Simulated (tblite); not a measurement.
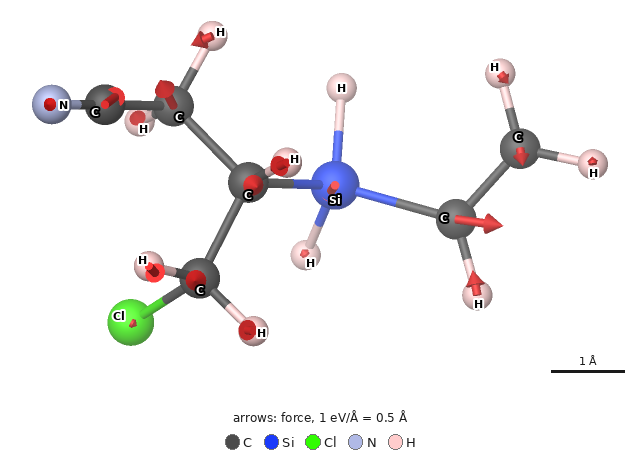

Starting geometry of C6H10ClNSi with the computed forces as red arrows. A ball-and-stick model, seen at a tilt.

Method: tblite, GFN2-xTB geometry optimisation, gas phase. 

Is this structure relaxed? If not, where do the atoms go?

Answer. It isn't relaxed: the largest force vector, on a C atom, is 2.00 eV/Å. The final displacements have little in common with the starting forces (cosine between the two patterns 0.06). The largest move after the best rigid fit is that of an H atom, 1.17 Å. Largest moves by element: H 1.17 Å, Cl 1.16 Å, C 0.67 Å, Si 0.56 Å, N 0.47 Å. Near-neighbour distances that change, for instance: Cl–Si 3.422 → 3.230 Å, C–Si 1.861 → 1.924 Å, C–Si 1.828 → 1.878 Å, C–H 1.133 → 1.092 Å. Among the angles between lasting bonds that change: C–C–Si 117.7° → 124.4°, Cl–C–H 113.4° → 106.6°, C–C–H 106.6° → 112.1°. Among other motions, groups turn about C–Si by about 45°, C–Si by about 30°. The energy falls by 43.0 kJ/mol in 172 geometry steps. Cost: 2.9 s on 1 thread of Arm Neoverse N1 (shared host).
